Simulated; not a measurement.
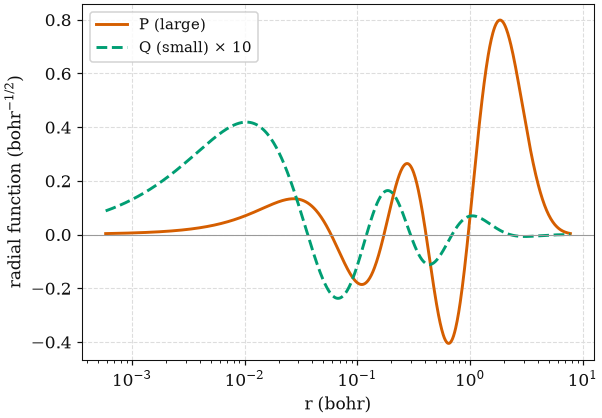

Rn⁺ (Z = 86, 85 electrons); electrons: [Xe] 4f14 5d10 6s1 6p6. All numbers are computed, not measured: Dirac Kohn-Sham, PBE, spin-unpolarised, spherical densities, point nucleus (the in-house radial solver).

The plot shows the large and small radial components of the 6p1/2 spinor.

What does the plot show?

The spinor has κ = 1: the large component has l = 1 and 4 radial nodes (r = 0.0585, 0.173, 0.407 and 0.964 bohr), the small one has l = 0. The small component carries 0.013 % of the norm; ⟨r⟩ = 2.13 bohr and the eigenvalue is −19.6 eV.

Cost: the run behind this took 0.18 s on one thread (processor not recorded).
